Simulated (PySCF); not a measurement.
**Fe: excitation energies in ANO-RCC-VTZP**

Wanted: the excitation energy of iron, up a ladder of methods.

Method: unrestricted determinants in a Gaussian basis, no spin-orbit coupling in the energies. Code: PySCF 2.14.0.

### Step 1. What is computed

- Element: iron (Z = 26)
- Basis: ANO-RCC-VTZP (6s5p3d2f1g, 59 functions)
- Hamiltonian: scalar relativity by spin-free X2C-1e
- State 1: Fe: [Ar] 3d6 4s1 4p1, one real determinant (an excited configuration)
- State 2: Fe: [Ar] 3d6 4s1 5s1, high-spin 7D determinant (an excited configuration)
- Needed too, but not shown: Fe [Ar] 3d6 4s2 (5D)
- Methods: UHF, LDA, PBE, PBE0, r2SCAN, LC-wPBE, B97-3, wB97X, MP2
- Core shells frozen in the correlated runs: valence: [Ar]; valence and next inner shell: [Ne] (for Fe)

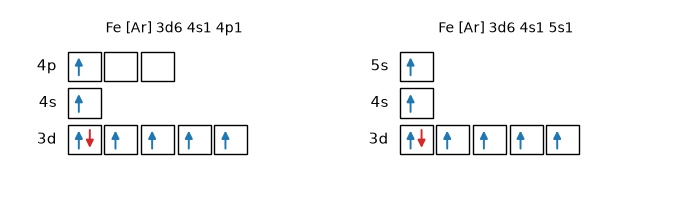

The shells outside the core, filled by Hund's rule for the drawing.

The runs were made by one driver on top of PySCF. The scripts below sum up each run's settings (the driver also hands on starting orbitals that pick excited configurations, and frozen orbitals as a list rather than a count), and the logs come from the driver's own runs. The driver starts from symmetry-adapted Hartree-Fock orbitals, holds the occupation by maximum overlap and uses a logarithmic radial grid for functionals, so a plain start would take other cycles.

The integrals over 59 functions and the set-up took 6.7 s of CPU time.

### Step 2. Fe [Ar] 3d6 4s1 4p1

#### UHF

File input.py:

```python
from pyscf import gto, scf, dft, mp, cc
import basis_set_exchange as bse
mol = gto.M(atom="Fe 0 0 0", charge=0, spin=6, symmetry="D2h",
            basis=gto.basis.parse(bse.get_basis("ANO-RCC-VTZP", elements=["Fe"], fmt="nwchem")),
            nucmod="G")
mf = scf.UHF(mol).sfx2c1e()
mf.irrep_nelec = {'Ag': (6, 3), 'B1g': (1, 1), 'B2g': (1, 0), 'B3g': (1, 0), 'B1u': (3, 2), 'B2u': (2, 2), 'B3u': (2, 2)}
mf.kernel()
```

Standard output:

```text
damping factor = 0
level_shift factor = 0
DIIS = <class 'pyscf.scf.diis.CDIIS'>
diis_start_cycle = 1
diis_space = 10
diis_damp = 0
SCF conv_tol = 1e-09
SCF conv_tol_grad = None
number electrons alpha = 16  beta = 10
cycle= 1 E= -1271.29758455444  delta_E= -0.00691  |g|= 0.0294  |ddm|= 0.0813
cycle= 2 E= -1271.298031696  delta_E= -0.000447  |g|= 0.00738  |ddm|= 0.0277
cycle= 3 E= -1271.29809180992  delta_E= -6.01e-05  |g|= 0.00158  |ddm|= 0.0132
cycle= 4 E= -1271.29809458001  delta_E= -2.77e-06  |g|= 0.000822  |ddm|= 0.00276
cycle= 5 E= -1271.29809488338  delta_E= -3.03e-07  |g|= 0.000104  |ddm|= 0.000945
cycle= 6 E= -1271.29809489223  delta_E= -8.85e-09  |g|= 2.26e-05  |ddm|= 0.000137
cycle= 7 E= -1271.29809489281  delta_E= -5.83e-10  |g|= 3.69e-06  |ddm|= 4.09e-05
converged SCF energy = -1271.29809489281  <S^2> = 12.002672  2S+1 = 7.0007634
```

It used 0.4 s of CPU time after the integrals (shared host).

The occupied shells:

| shell | electrons | mean orbital energy (eV) | spread (eV) | rms radius (bohr) |
| --- | --- | --- | --- | --- |
| 1s α | 1 | -7176.0 | 0 | 0.0675 |
| 1s β | 1 | -7175.8 | 0 | 0.0675 |
| 2s α | 1 | -885.28 | 0 | 0.288 |
| 2s β | 1 | -881.93 | 0 | 0.288 |
| 2p α | 3 | -751.05 | 0.941 | 0.260 |
| 2p β | 3 | -747.79 | 0.080 | 0.260 |
| 3s α | 1 | -121.48 | 0 | 0.871 |
| 3s β | 1 | -111.65 | 0 | 0.871 |
| 3p α | 3 | -81.875 | 2.063 | 0.935 |
| 3p β | 3 | -70.210 | 1.826 | 0.935 |
| 3d α | 5 | -19.291 | 2.199 | 1.24 |
| 3d β | 1 | -13.876 | 0 | 1.24 |
| 4s α | 1 | -9.860 | 0 | 3.24 |
| 4p α | 1 | -5.304 | 0 | 4.08 |

⟨S²⟩ = 12.003, ⟨L²⟩ = 8.06.

Spin-orbit constants on these orbitals (cm⁻¹; bare nucleus, screened nucleus, mean field): 3d 764.2, 470.3, n/a; 4p 323.0, 298.1, n/a. To first order in LS coupling the lowest level has J = 6 and lies 0.0398 eV below the centre of the term.

⟨L²⟩ = 8.06 against 12 for a pure F term, so this real determinant mixes terms.

#### LDA

input.py, as changed from the run before:

```diff
@@ -5,3 +5,3 @@
             nucmod="G")
-mf = scf.UHF(mol).sfx2c1e()
+mf = dft.UKS(mol, xc="LDA,VWN").sfx2c1e()
 mf.irrep_nelec = {'Ag': (6, 3), 'B1g': (1, 1), 'B2g': (1, 0), 'B3g': (1, 0), 'B1u': (3, 2), 'B2u': (2, 2), 'B3u': (2, 2)}
```

Standard output:

```text
damping factor = 0
level_shift factor = 0
DIIS = <class 'pyscf.scf.diis.CDIIS'>
diis_start_cycle = 1
diis_space = 10
diis_damp = 0
SCF conv_tol = 1e-09
SCF conv_tol_grad = None
number electrons alpha = 16  beta = 10
XC functionals = LDA,VWN
    P. A. M. Dirac.,  Math. Proc. Cambridge Philos. Soc. 26, 376 (1930)
    F. Bloch.,  Z. Phys. 57, 545 (1929)
    S. H. Vosko, L. Wilk, and M. Nusair.,  Can. J. Phys. 58, 1200 (1980)
cycle= 1 E= -1269.96027524326  delta_E= -0.0137  |g|= 0.148  |ddm|= 0.263
cycle= 2 E= -1269.94938483595  delta_E= 0.0109  |g|= 0.276  |ddm|= 0.192
cycle= 3 E= -1269.9655611886  delta_E= -0.0162  |g|= 0.00992  |ddm|= 0.11
cycle= 4 E= -1269.96559344304  delta_E= -3.23e-05  |g|= 0.000924  |ddm|= 0.0077
cycle= 5 E= -1269.96559367227  delta_E= -2.29e-07  |g|= 0.000118  |ddm|= 0.000642
cycle= 6 E= -1269.96559367685  delta_E= -4.58e-09  |g|= 9.45e-06  |ddm|= 9.12e-05
cycle= 7 E= -1269.96559367688  delta_E= -2.77e-11  |g|= 3.87e-07  |ddm|= 6.79e-06
converged SCF energy = -1269.96559367688  <S^2> = 12.001205  2S+1 = 7.0003442
```

It used 0.76 s of CPU time after the integrals (shared host).

#### PBE

input.py, as changed from the run before:

```diff
@@ -5,3 +5,3 @@
             nucmod="G")
-mf = dft.UKS(mol, xc="LDA,VWN").sfx2c1e()
+mf = dft.UKS(mol, xc="PBE").sfx2c1e()
 mf.irrep_nelec = {'Ag': (6, 3), 'B1g': (1, 1), 'B2g': (1, 0), 'B3g': (1, 0), 'B1u': (3, 2), 'B2u': (2, 2), 'B3u': (2, 2)}
```

Standard output:

```text
damping factor = 0
level_shift factor = 0
DIIS = <class 'pyscf.scf.diis.CDIIS'>
diis_start_cycle = 1
diis_space = 10
diis_damp = 0
SCF conv_tol = 1e-09
SCF conv_tol_grad = None
number electrons alpha = 16  beta = 10
XC functionals = PBE
    J. P. Perdew, K. Burke, and M. Ernzerhof.,  Phys. Rev. Lett. 77, 3865 (1996)
    J. P. Perdew, K. Burke, and M. Ernzerhof.,  Phys. Rev. Lett. 78, 1396 (1997)
    J. P. Perdew, K. Burke, and M. Ernzerhof.,  Phys. Rev. Lett. 77, 3865 (1996)
    J. P. Perdew, K. Burke, and M. Ernzerhof.,  Phys. Rev. Lett. 78, 1396 (1997)
cycle= 1 E= -1272.28070285182  delta_E= -0.0117  |g|= 0.125  |ddm|= 0.238
cycle= 2 E= -1272.27324150799  delta_E= 0.00746  |g|= 0.23  |ddm|= 0.164
cycle= 3 E= -1272.28456004519  delta_E= -0.0113  |g|= 0.00827  |ddm|= 0.0932
cycle= 4 E= -1272.28458284515  delta_E= -2.28e-05  |g|= 0.000876  |ddm|= 0.00661
cycle= 5 E= -1272.28458304939  delta_E= -2.04e-07  |g|= 0.00014  |ddm|= 0.000619
cycle= 6 E= -1272.28458305539  delta_E= -5.99e-09  |g|= 2.69e-06  |ddm|= 9.62e-05
cycle= 7 E= -1272.28458305539  delta_E= -3.87e-12  |g|= 4.66e-07  |ddm|= 3.5e-06
converged SCF energy = -1272.28458305539  <S^2> = 12.000801  2S+1 = 7.000229
```

It used 1.2 s of CPU time after the integrals (shared host).

#### PBE0

input.py, as changed from the run before:

```diff
@@ -5,3 +5,3 @@
             nucmod="G")
-mf = dft.UKS(mol, xc="PBE").sfx2c1e()
+mf = dft.UKS(mol, xc="PBE0").sfx2c1e()
 mf.irrep_nelec = {'Ag': (6, 3), 'B1g': (1, 1), 'B2g': (1, 0), 'B3g': (1, 0), 'B1u': (3, 2), 'B2u': (2, 2), 'B3u': (2, 2)}
```

Standard output:

```text
damping factor = 0
level_shift factor = 0
DIIS = <class 'pyscf.scf.diis.CDIIS'>
diis_start_cycle = 1
diis_space = 10
diis_damp = 0
SCF conv_tol = 1e-09
SCF conv_tol_grad = None
number electrons alpha = 16  beta = 10
XC functionals = PBE0
    C. Adamo and V. Barone.,  J. Chem. Phys. 110, 6158 (1999)
    M. Ernzerhof and G. E. Scuseria.,  J. Chem. Phys. 110, 5029 (1999)
cycle= 1 E= -1272.3076422818  delta_E= -0.00897  |g|= 0.0511  |ddm|= 0.146
cycle= 2 E= -1272.30737853843  delta_E= 0.000264  |g|= 0.0665  |ddm|= 0.0518
cycle= 3 E= -1272.30826968643  delta_E= -0.000891  |g|= 0.00234  |ddm|= 0.026
cycle= 4 E= -1272.30827167429  delta_E= -1.99e-06  |g|= 0.000709  |ddm|= 0.00206
cycle= 5 E= -1272.30827183327  delta_E= -1.59e-07  |g|= 6.04e-05  |ddm|= 0.000587
cycle= 6 E= -1272.30827183477  delta_E= -1.5e-09  |g|= 4.59e-06  |ddm|= 5.68e-05
cycle= 7 E= -1272.30827183478  delta_E= -1.18e-11  |g|= 6.78e-07  |ddm|= 6.05e-06
converged SCF energy = -1272.30827183478  <S^2> = 12.0012  2S+1 = 7.0003428
```

CPU time 1.3 s on a shared host, the integrals not counted.

#### r2SCAN

input.py, as changed from the run before:

```diff
@@ -5,3 +5,3 @@
             nucmod="G")
-mf = dft.UKS(mol, xc="PBE0").sfx2c1e()
+mf = dft.UKS(mol, xc="R2SCAN").sfx2c1e()
 mf.irrep_nelec = {'Ag': (6, 3), 'B1g': (1, 1), 'B2g': (1, 0), 'B3g': (1, 0), 'B1u': (3, 2), 'B2u': (2, 2), 'B3u': (2, 2)}
```

Standard output:

```text
damping factor = 0
level_shift factor = 0
DIIS = <class 'pyscf.scf.diis.CDIIS'>
diis_start_cycle = 1
diis_space = 10
diis_damp = 0
SCF conv_tol = 1e-09
SCF conv_tol_grad = None
number electrons alpha = 16  beta = 10
XC functionals = R2SCAN
    J. W. Furness, A. D. Kaplan, J. Ning, J. P. Perdew, and J. Sun.,  J. Phys. Chem. Lett. 11, 8208-8215 (2020)
    J. W. Furness, A. D. Kaplan, J. Ning, J. P. Perdew, and J. Sun.,  J. Phys. Chem. Lett. 11, 9248-9248 (2020)
    J. W. Furness, A. D. Kaplan, J. Ning, J. P. Perdew, and J. Sun.,  J. Phys. Chem. Lett. 11, 8208-8215 (2020)
    J. W. Furness, A. D. Kaplan, J. Ning, J. P. Perdew, and J. Sun.,  J. Phys. Chem. Lett. 11, 9248-9248 (2020)
cycle= 1 E= -1272.49781283116  delta_E= -0.0113  |g|= 0.0867  |ddm|=  0.2
cycle= 2 E= -1272.49537969812  delta_E= 0.00243  |g|= 0.14  |ddm|=  0.1
cycle= 3 E= -1272.49955105703  delta_E= -0.00417  |g|= 0.00184  |ddm|= 0.0575
cycle= 4 E= -1272.49955249157  delta_E= -1.43e-06  |g|= 0.00109  |ddm|= 0.00231
cycle= 5 E= -1272.49955279069  delta_E= -2.99e-07  |g|= 6.83e-05  |ddm|= 0.000621
cycle= 6 E= -1272.49955279196  delta_E= -1.27e-09  |g|= 7.5e-06  |ddm|= 4.44e-05
cycle= 7 E= -1272.49955279198  delta_E= -1.68e-11  |g|= 3.98e-07  |ddm|= 5.1e-06
converged SCF energy = -1272.49955279198  <S^2> = 12.001486  2S+1 = 7.0004246
```

CPU time 2.5 s on a shared host, the integrals not counted.

#### LC-wPBE

input.py, as changed from the run before:

```diff
@@ -5,3 +5,3 @@
             nucmod="G")
-mf = dft.UKS(mol, xc="R2SCAN").sfx2c1e()
+mf = dft.UKS(mol, xc="LC_WPBE").sfx2c1e()
 mf.irrep_nelec = {'Ag': (6, 3), 'B1g': (1, 1), 'B2g': (1, 0), 'B3g': (1, 0), 'B1u': (3, 2), 'B2u': (2, 2), 'B3u': (2, 2)}
```

Standard output:

```text
damping factor = 0
level_shift factor = 0
DIIS = <class 'pyscf.scf.diis.CDIIS'>
diis_start_cycle = 1
diis_space = 10
diis_damp = 0
SCF conv_tol = 1e-09
SCF conv_tol_grad = None
number electrons alpha = 16  beta = 10
XC functionals = LC_WPBE
    O. A. Vydrov and G. E. Scuseria.,  J. Chem. Phys. 125, 234109 (2006)
cycle= 1 E= -1272.34431331406  delta_E= -0.0132  |g|= 0.0543  |ddm|= 0.145
cycle= 2 E= -1272.34501949798  delta_E= -0.000706  |g|= 0.0479  |ddm|= 0.0485
cycle= 3 E= -1272.34549359886  delta_E= -0.000474  |g|= 0.00827  |ddm|= 0.0192
cycle= 4 E= -1272.34555162718  delta_E= -5.8e-05  |g|= 0.000855  |ddm|= 0.0141
cycle= 5 E= -1272.34555301747  delta_E= -1.39e-06  |g|= 7.96e-05  |ddm|= 0.00255
cycle= 6 E= -1272.34555303002  delta_E= -1.26e-08  |g|= 1.7e-05  |ddm|= 0.000235
cycle= 7 E= -1272.3455530305  delta_E= -4.8e-10  |g|= 2.38e-06  |ddm|= 4.34e-05
converged SCF energy = -1272.3455530305  <S^2> = 12.000869  2S+1 = 7.0002482
```

CPU time 9.7 s on a shared host, the integrals not counted.

#### B97-3

input.py, as changed from the run before:

```diff
@@ -5,3 +5,3 @@
             nucmod="G")
-mf = dft.UKS(mol, xc="LC_WPBE").sfx2c1e()
+mf = dft.UKS(mol, xc="HYB_GGA_XC_B97_3").sfx2c1e()
 mf.irrep_nelec = {'Ag': (6, 3), 'B1g': (1, 1), 'B2g': (1, 0), 'B3g': (1, 0), 'B1u': (3, 2), 'B2u': (2, 2), 'B3u': (2, 2)}
```

Standard output:

```text
damping factor = 0
level_shift factor = 0
DIIS = <class 'pyscf.scf.diis.CDIIS'>
diis_start_cycle = 1
diis_space = 10
diis_damp = 0
SCF conv_tol = 1e-09
SCF conv_tol_grad = None
number electrons alpha = 16  beta = 10
XC functionals = HYB_GGA_XC_B97_3
    T. W. Keal and D. J. Tozer.,  J. Chem. Phys. 123, 121103 (2005)
cycle= 1 E= -1272.3689087468  delta_E= -0.00836  |g|= 0.0392  |ddm|= 0.134
cycle= 2 E= -1272.36889123813  delta_E= 1.75e-05  |g|= 0.0472  |ddm|= 0.0403
cycle= 3 E= -1272.36934144373  delta_E= -0.00045  |g|= 0.00327  |ddm|= 0.019
cycle= 4 E= -1272.36934580692  delta_E= -4.36e-06  |g|= 0.00075  |ddm|= 0.0033
cycle= 5 E= -1272.36934602369  delta_E= -2.17e-07  |g|= 3.95e-05  |ddm|= 0.000778
cycle= 6 E= -1272.36934602599  delta_E= -2.3e-09  |g|= 6.29e-06  |ddm|= 8.81e-05
cycle= 7 E= -1272.36934602605  delta_E= -5.89e-11  |g|= 5.9e-07  |ddm|= 1.6e-05
converged SCF energy = -1272.36934602605  <S^2> = 12.002178  2S+1 = 7.0006222
```

CPU time 1.4 s on a shared host, the integrals not counted.

#### wB97X

input.py, as changed from the run before:

```diff
@@ -5,3 +5,3 @@
             nucmod="G")
-mf = dft.UKS(mol, xc="HYB_GGA_XC_B97_3").sfx2c1e()
+mf = dft.UKS(mol, xc="WB97X").sfx2c1e()
 mf.irrep_nelec = {'Ag': (6, 3), 'B1g': (1, 1), 'B2g': (1, 0), 'B3g': (1, 0), 'B1u': (3, 2), 'B2u': (2, 2), 'B3u': (2, 2)}
```

Standard output:

```text
damping factor = 0
level_shift factor = 0
DIIS = <class 'pyscf.scf.diis.CDIIS'>
diis_start_cycle = 1
diis_space = 10
diis_damp = 0
SCF conv_tol = 1e-09
SCF conv_tol_grad = None
number electrons alpha = 16  beta = 10
XC functionals = WB97X
    J.-D. Chai and M. Head-Gordon.,  J. Chem. Phys. 128, 084106 (2008)
cycle= 1 E= -1272.52358119309  delta_E= -0.00923  |g|= 0.03  |ddm|= 0.117
cycle= 2 E= -1272.52405795093  delta_E= -0.000477  |g|= 0.0198  |ddm|= 0.0336
cycle= 3 E= -1272.52416420837  delta_E= -0.000106  |g|= 0.00739  |ddm|= 0.0113
cycle= 4 E= -1272.52419456496  delta_E= -3.04e-05  |g|= 0.000703  |ddm|= 0.00934
cycle= 5 E= -1272.52419556297  delta_E= -9.98e-07  |g|= 0.000114  |ddm|= 0.00212
cycle= 6 E= -1272.52419559023  delta_E= -2.73e-08  |g|= 3.89e-05  |ddm|= 0.000308
cycle= 7 E= -1272.52419559298  delta_E= -2.75e-09  |g|= 4.68e-06  |ddm|= 0.000107
cycle= 8 E= -1272.52419559301  delta_E= -3e-11  |g|= 5.25e-07  |ddm|= 1.1e-05
converged SCF energy = -1272.52419559301  <S^2> = 12.001463  2S+1 = 7.000418
```

CPU time 7.8 s on a shared host, the integrals not counted.

#### MP2 (valence)

input.py, as changed from the run before:

```diff
@@ -5,4 +5,5 @@
             nucmod="G")
-mf = dft.UKS(mol, xc="WB97X").sfx2c1e()
+mf = scf.UHF(mol).sfx2c1e()
 mf.irrep_nelec = {'Ag': (6, 3), 'B1g': (1, 1), 'B2g': (1, 0), 'B3g': (1, 0), 'B1u': (3, 2), 'B2u': (2, 2), 'B3u': (2, 2)}
 mf.kernel()
+mp.UMP2(mf, frozen=9).kernel()
```

This step left no log, only its results.

It used 0.15 s of CPU time after the integrals (shared host).

With 8 electrons correlated, the MP2 correlation energy is -0.14873 hartree (-0.09061 same spin, -0.05813 opposite spin); the SCS form gives -0.09995. Largest pairs of shells: 3d-3d -0.1281, 3d-4s -0.0118, 3d-4p -0.0071, 4s-4p -0.0017, 4p-4p 0.0000.

### Step 3. Fe [Ar] 3d6 4s1 4p1, continued

#### MP2 (valence and next inner shell)

Edit input.py of step 2 so:

```diff
@@ -8,2 +8,2 @@
 mf.kernel()
-mp.UMP2(mf, frozen=9).kernel()
+mp.UMP2(mf, frozen=5).kernel()
```

No log was kept for this step.

It used 0.13 s of CPU time after the integrals (shared host).

With 16 electrons correlated, the MP2 correlation energy is -0.46133 hartree (-0.17172 same spin, -0.28961 opposite spin); the SCS form gives -0.40478. Largest pairs of shells: 3p-3d -0.1885, 3d-3d -0.1281, 3p-3p -0.0702, 3s-3p -0.0219, 3s-3d -0.0197.

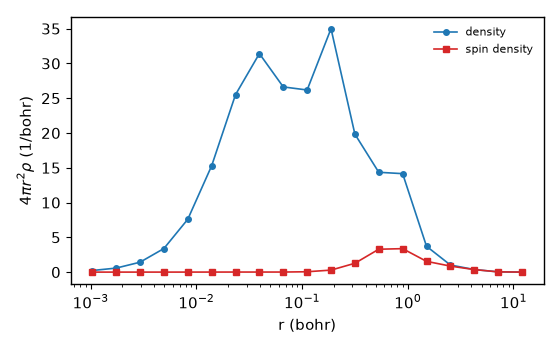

Radial density 4πr²ρ of Fe at UHF, at 19 stored radii joined by straight lines.

(Part 1 of 2 ends here.)
